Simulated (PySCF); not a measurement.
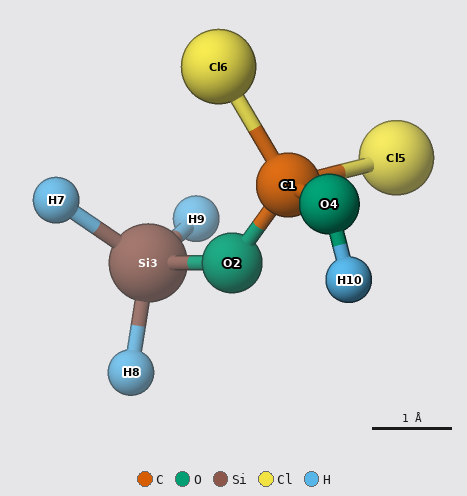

The structure as given in the input (ball-and-stick view, seen at a tilt; atoms are numbered from 1 in the order of the input).

**CH₄Cl₂O₂Si: geometry relaxation**

System: CH₄Cl₂O₂Si.
Method: PBE0-D3(BJ)/def2-SVP geometry optimisation, gas phase (PySCF 2.14.0).

Input file:
```
{"job": {"xc": "PBE0", "basis": "def2-SVP", "d3": "d3bj", "grid": 2, "kind": "geom", "shake": 0.01}, "charge": 0, "multiplicity": 1}
C      0.514930    -0.466202    -0.843545
O     -0.399624    -0.387687     0.123422
Si    -0.610089     0.762558     1.302115
O      0.609856    -1.653389    -1.427758
Cl     0.057997     0.798741    -2.136802
Cl     2.137578    -0.015207    -0.312569
H      0.544818     0.672579     2.233352
H     -1.827262     0.241420     1.820078
H     -0.683652     2.086012     0.710331
H     -0.302999    -2.064407    -1.467151
```

The first line tells a small driver script what to run in PySCF; the rest is the geometry in Å.

Launch command:
```bash
OMP_NUM_THREADS=1 python <driver script> task.json out
```

The program's output:
```
step   0  E = -1399.72349673  max force = 0.030240
step   1  E = -1399.73043738  max force = 0.015082
step   2  E = -1399.73111836  max force = 0.004271
step   3  E = -1399.73128413  max force = 0.002460
step   4  E = -1399.73136507  max force = 0.001032
step   5  E = -1399.73143933  max force = 0.001827
step   6  E = -1399.73146932  max force = 0.001291
step   7  E = -1399.73148938  max force = 0.000421
step   8  E = -1399.73149567  max force = 0.000437
optimisation converged
```

Trajectory as extended XYZ (Å, eV, eV/Å), 9 frames, from step=0 to step=8:
```
10
Properties=species:S:1:pos:R:3:forces:R:3 step=0 energy=-38088.41639
C     0.5149   -0.4662   -0.8436   -0.1561   0.9837  -0.7257
O    -0.3996   -0.3877    0.1234    0.2712  -1.3150  -0.8887
Si   -0.6101    0.7626    1.3021    1.0442   0.2577   0.4072
O     0.6099   -1.6534   -1.4278   -1.5550  -1.5396   0.0119
Cl    0.0580    0.7987   -2.1368   -0.1161   0.0999  -0.0414
Cl    2.1376   -0.0152   -0.3126    0.5909   0.1255   0.3844
H     0.5448    0.6726    2.2334   -0.0997   0.0719   0.1837
H    -1.8273    0.2414    1.8201   -1.2016  -0.0997   0.8257
H    -0.6836    2.0860    0.7103   -0.1457   0.6719  -0.2249
H    -0.3030   -2.0644   -1.4671    1.3679   0.7437   0.0678
10
Properties=species:S:1:pos:R:3:forces:R:3 step=1 energy=-38088.60526
C     0.5163   -0.4539   -0.9420   -0.0197  -0.3306   0.2172
O    -0.3649   -0.4305    0.0745   -0.1708   0.2829   0.3283
Si   -0.5925    0.7593    1.2896    0.1943  -0.1257  -0.3158
O     0.5885   -1.7064   -1.4399    0.7756   0.5948  -0.3338
Cl    0.0068    0.7443   -2.2197    0.0368  -0.0327   0.0119
Cl    2.1705    0.0283   -0.3943   -0.0649   0.0413  -0.0761
H     0.5213    0.6726    2.2682    0.0174   0.0438  -0.0016
H    -1.8690    0.3858    1.9322   -0.1343  -0.1005   0.0085
H    -0.6971    2.1012    0.6597    0.0695   0.0111  -0.0017
H    -0.2388   -2.1239   -1.2200   -0.7039  -0.3843   0.1631
10
Properties=species:S:1:pos:R:3:forces:R:3 step=2 energy=-38088.62379
C     0.5033   -0.4663   -0.9187   -0.0073   0.0290  -0.0284
O    -0.3759   -0.4461    0.1004    0.0617  -0.1826   0.0311
Si   -0.5826    0.7623    1.2879    0.0150  -0.0253  -0.0881
O     0.6043   -1.6954   -1.4621   -0.1542   0.0466   0.2196
Cl   -0.0249    0.7416   -2.1766   -0.0667   0.1086  -0.1448
Cl    2.1485    0.0548   -0.3882    0.0277  -0.0405   0.0365
H     0.5226    0.6792    2.2773   -0.0056   0.0193   0.0077
H    -1.8796    0.4050    1.9148   -0.0091  -0.0123  -0.0052
H    -0.6479    2.0954    0.6335    0.0379   0.0006   0.0147
H    -0.2265   -2.1536   -1.2598    0.1007   0.0565  -0.0432
10
Properties=species:S:1:pos:R:3:forces:R:3 step=3 energy=-38088.62830
C     0.4978   -0.4592   -0.9194    0.0121  -0.0520  -0.0194
O    -0.3759   -0.4533    0.1027    0.0168  -0.0599   0.0066
Si   -0.5771    0.7563    1.2859   -0.0418   0.0299   0.0016
O     0.6080   -1.6899   -1.4502   -0.1265  -0.0547   0.0509
Cl   -0.0477    0.7400   -2.1892   -0.0129   0.0187  -0.0001
Cl    2.1408    0.0708   -0.3893    0.0015   0.0185  -0.0084
H     0.5163    0.6653    2.2878   -0.0073   0.0012   0.0088
H    -1.8862    0.4095    1.8970    0.0155   0.0132  -0.0032
H    -0.6141    2.0905    0.6324    0.0203   0.0028   0.0078
H    -0.2208   -2.1532   -1.2492    0.1223   0.0822  -0.0445
10
Properties=species:S:1:pos:R:3:forces:R:3 step=4 energy=-38088.63050
C     0.4932   -0.4598   -0.9183   -0.0075   0.0016  -0.0275
O    -0.3740   -0.4638    0.1090    0.0298  -0.0381   0.0135
Si   -0.5726    0.7522    1.2862   -0.0382   0.0531   0.0240
O     0.6158   -1.6885   -1.4468    0.0287  -0.0091  -0.0095
Cl   -0.0811    0.7321   -2.1873    0.0048  -0.0080   0.0195
Cl    2.1319    0.0967   -0.4016   -0.0137   0.0059  -0.0126
H     0.5012    0.6474    2.3077   -0.0032  -0.0154   0.0065
H    -1.8971    0.4315    1.8774    0.0094   0.0136  -0.0017
H    -0.5689    2.0863    0.6317    0.0052  -0.0006   0.0002
H    -0.2072   -2.1572   -1.2495   -0.0152  -0.0030  -0.0124
10
Properties=species:S:1:pos:R:3:forces:R:3 step=5 energy=-38088.63252
C     0.4843   -0.4604   -0.9175   -0.0356   0.0648  -0.0111
O    -0.3684   -0.4798    0.1221    0.0436  -0.0086  -0.0004
Si   -0.5651    0.7483    1.2895   -0.0122   0.0458   0.0254
O     0.6329   -1.6862   -1.4422    0.0939  -0.0073  -0.0391
Cl   -0.1408    0.7136   -2.1847    0.0125  -0.0331   0.0349
Cl    2.1135    0.1438   -0.4275   -0.0049  -0.0061  -0.0076
H     0.4716    0.6107    2.3456   -0.0017  -0.0259  -0.0003
H    -1.9160    0.4768    1.8425   -0.0042   0.0107   0.0007
H    -0.4887    2.0797    0.6348   -0.0135  -0.0032  -0.0072
H    -0.1820   -2.1697   -1.2542   -0.0780  -0.0370   0.0049
10
Properties=species:S:1:pos:R:3:forces:R:3 step=6 energy=-38088.63334
C     0.4826   -0.4608   -0.9167   -0.0435   0.0579  -0.0035
O    -0.3609   -0.4859    0.1303    0.0417   0.0093   0.0123
Si   -0.5622    0.7486    1.2923    0.0008   0.0119   0.0048
O     0.6402   -1.6859   -1.4409    0.0664  -0.0193  -0.0196
Cl   -0.1675    0.7029   -2.1801    0.0098  -0.0163   0.0168
Cl    2.1097    0.1614   -0.4438   -0.0060  -0.0115  -0.0029
H     0.4566    0.5943    2.3636   -0.0004  -0.0154  -0.0025
H    -1.9244    0.4982    1.8268   -0.0075   0.0061   0.0005
H    -0.4583    2.0773    0.6363   -0.0116  -0.0022  -0.0053
H    -0.1747   -2.1733   -1.2594   -0.0497  -0.0206  -0.0005
10
Properties=species:S:1:pos:R:3:forces:R:3 step=7 energy=-38088.63388
C     0.4825   -0.4617   -0.9153   -0.0114   0.0209   0.0121
O    -0.3507   -0.4899    0.1396    0.0161   0.0139   0.0067
Si   -0.5602    0.7504    1.2952    0.0054  -0.0217  -0.0144
O     0.6443   -1.6872   -1.4404    0.0004  -0.0124   0.0108
Cl   -0.1837    0.6967   -2.1730   -0.0025  -0.0016  -0.0026
Cl    2.1106    0.1668   -0.4567    0.0034  -0.0036   0.0000
H     0.4479    0.5874    2.3752    0.0005   0.0016  -0.0015
H    -1.9291    0.5116    1.8184   -0.0040   0.0003  -0.0004
H    -0.4455    2.0760    0.6349   -0.0017   0.0006  -0.0001
H    -0.1749   -2.1732   -1.2695   -0.0060   0.0019  -0.0106
10
Properties=species:S:1:pos:R:3:forces:R:3 step=8 energy=-38088.63405
C     0.4840   -0.4625   -0.9134    0.0010  -0.0112   0.0058
O    -0.3442   -0.4915    0.1448    0.0031   0.0165   0.0094
Si   -0.5593    0.7513    1.2963   -0.0007  -0.0225  -0.0127
O     0.6436   -1.6884   -1.4396   -0.0110  -0.0086   0.0183
Cl   -0.1879    0.6949   -2.1681   -0.0055   0.0098  -0.0092
Cl    2.1145    0.1645   -0.4619   -0.0049  -0.0046  -0.0016
H     0.4462    0.5902    2.3791    0.0016   0.0066  -0.0003
H    -1.9298    0.5133    1.8165    0.0005  -0.0013   0.0000
H    -0.4455    2.0752    0.6327    0.0033   0.0017   0.0022
H    -0.1805   -2.1702   -1.2780    0.0125   0.0136  -0.0120
```

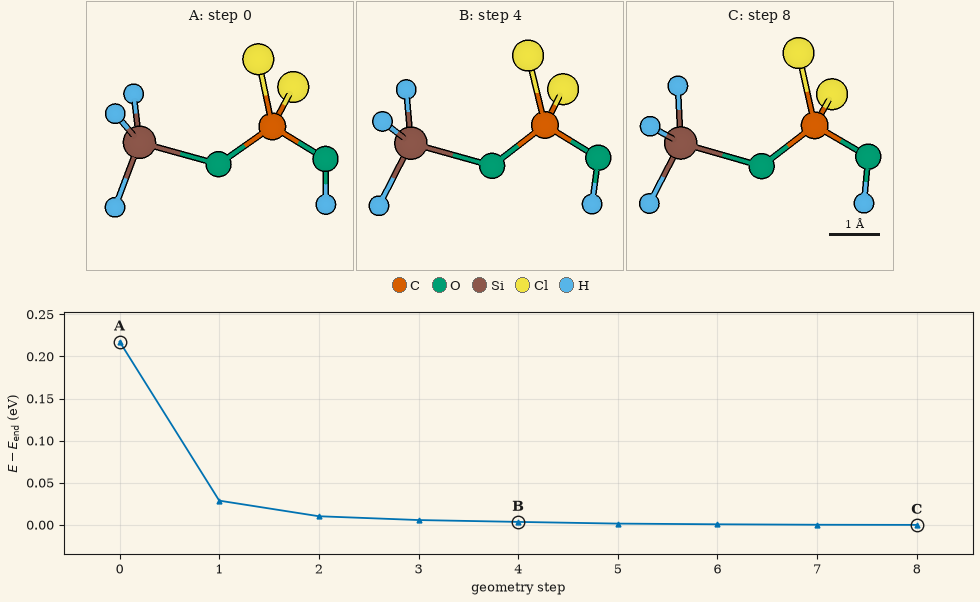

Frames of the relaxation (ball-and-stick view, seen on its broad side) above the curves, on which the letters mark them (steps are counted from 0).

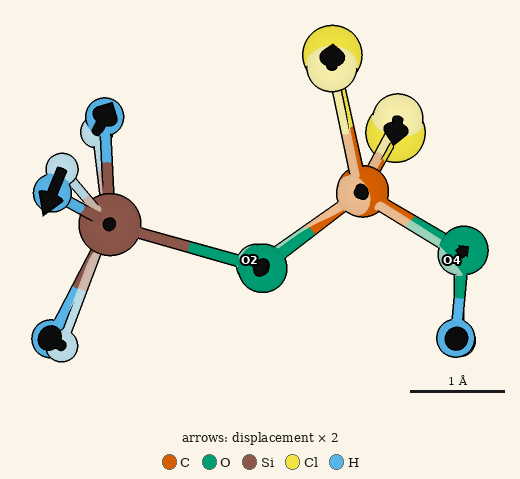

Start (faint) and end (solid) with the displacements as black arrows, magnified 2 times (ball-and-stick view, seen on its broad side). The two geometries are laid on each other by the best rigid fit. Over 8 geometry steps the energy falls by 0.218 eV. The largest force component goes from 1.6 to 0.022 eV/Å. The largest move after the best rigid fit is that of H7, 0.29 Å. By element the largest moves are H 0.29 Å, Cl 0.19 Å, O 0.11 Å, C 0.08 Å, Si 0.06 Å. Among the contacts that change: Si3–H8 1.422 → 1.485 Å, O2–Si3 1.660 → 1.708 Å, C1–Cl6 1.766 → 1.804 Å, O4–H10 1.002 → 0.968 Å. Among the angles that change: O2–Si3–H8 96.5° → 103.6°, H8–Si3–H9 116.1° → 111.7°, H7–Si3–H8 114.5° → 110.6°. (Atoms are counted from 1 in the order of the input.)

Key numbers:

| quantity | value |
| --- | --- |
| outcome | converged |
| total energy | −1399.731496 hartree |
| dipole moment | 2.51 D |
| point group | C1 |
| hardware | 1 CPU thread, shared host |
| wall time | 64 s |
| peak memory | 0.6 GiB |

Hardware: one thread of Arm Neoverse V1. The machine was shared with other jobs.
